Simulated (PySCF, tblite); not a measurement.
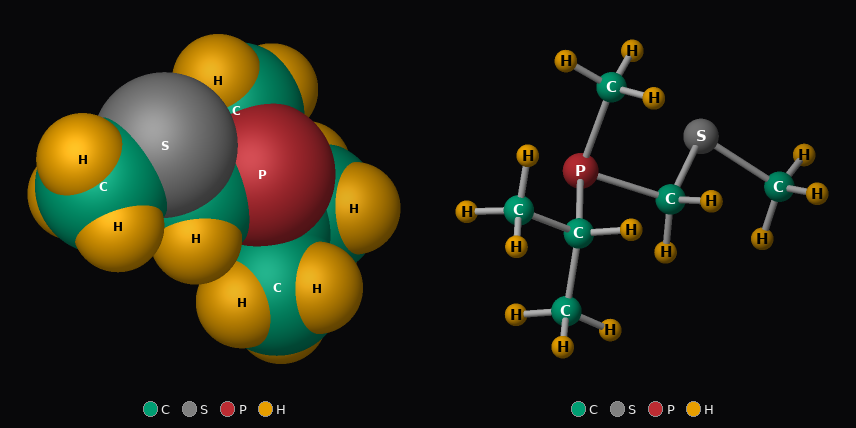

The same structure drawn twice, from different directions.

The computed structure is the end point of a GFN2-xTB optimisation. A GFN2-xTB frequency run at this geometry shows a minimum.

What does the picture show?

It has 23 atoms: 6 carbon, 15 hydrogen, 1 phosphorus and 1 sulfur (C₆H₁₅PS). As SMILES it reads `CSCP(C)C(C)C`. It has no ring. Among its groups: thioether. This geometry has C1 symmetry. Coordination: 6 C tetrahedral; 1 S bent; 1 P trigonal pyramidal.

The parts below concern this one geometry. Atoms keep their numbers from picture to picture.

### Bond orders

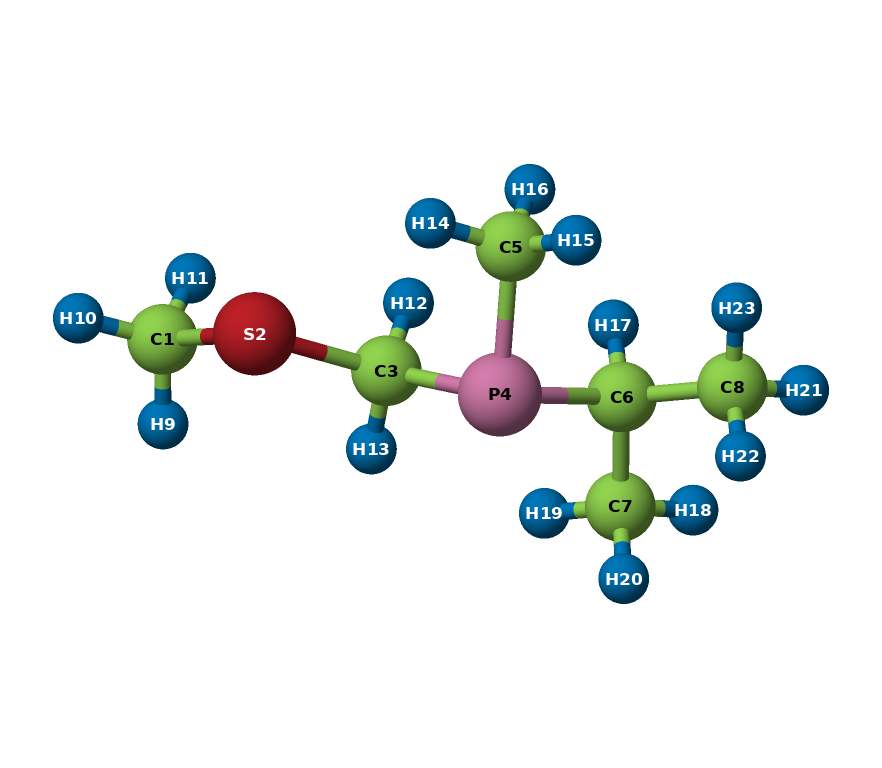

Every bond is drawn as one stick. A GFN2-xTB frequency run at this geometry shows a minimum. Method: PBE0/pcSseg-1 (PySCF 2.14.0).

List the Mayer bond orders of C1–S2, S2–C3, C3–P4, P4–C5, P4–C6, C6–C7, C6–C8 (bonds between heavy atoms, one of each equivalent set).

```tsv
bond	Mayer order	length (Å)
C1–S2	1.00	1.816
S2–C3	0.98	1.823
C3–P4	0.91	1.866
P4–C5	0.98	1.849
P4–C6	0.92	1.883
C6–C7	1.02	1.526
C6–C8	1.03	1.525
```

### NMR shielding

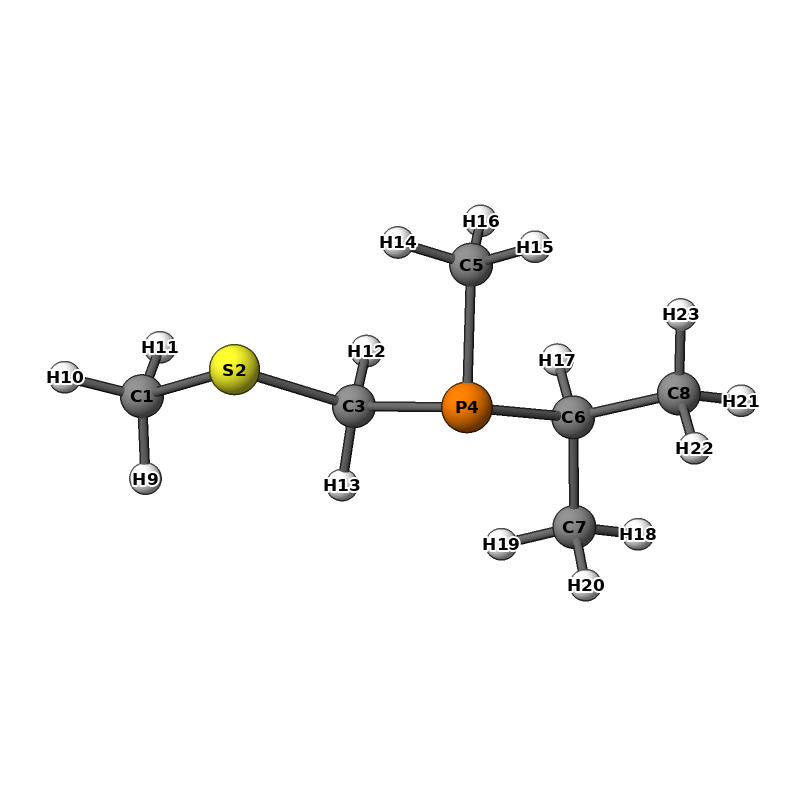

The questions are on isotropic NMR shieldings of the H atoms. A GFN2-xTB frequency run at this geometry shows a minimum. Properties computed with GIAO PBE0/pcSseg-1 NMR shielding, non-relativistic, gas phase (PySCF 2.14.0).

> Which H atom is the most shielded (lowest chemical shift)?

H16 (31.03 ppm).

> Which H atom is the least shielded (highest chemical shift)?

H13 (29.12 ppm).

> How wide is the range of H shifts?

1.91 ppm.

Give the isotropic NMR shieldings of the H atoms atom by atom.

```
atom  σ (ppm)
  H9    29.56
 H10    29.67
 H11    29.57
 H12    29.44
 H13    29.12
 H14    30.13
 H15    30.48
 H16    31.03
 H17    30.58
 H18    30.56
 H19    30.45
 H20    30.82
 H21    30.54
 H22    30.91
 H23    30.47
```

### Electronic properties

A GFN2-xTB frequency run at this geometry shows a minimum. Properties computed with PBE0/pcSseg-1, gas phase (PySCF 2.14.0).

What does the calculation give?

- dipole moment: 2.46 D
- HOMO energy (Kohn–Sham orbital): −6.32 eV
- LUMO energy (Kohn–Sham orbital): 0.83 eV
- HOMO–LUMO gap: 7.15 eV

The geometry is semi-empirical. Around P such bond lengths and angles can be off by a tenth of an ångström or more and by several degrees, and values that hang on the shape move with them.

Wall times with 23 atoms in the input: PBE0/pcSseg-1 NMR shielding in PySCF, 51 s, on one thread of Arm Neoverse V1. The times give a sense of scale. The hosts were shared with other jobs, which can slow a run.
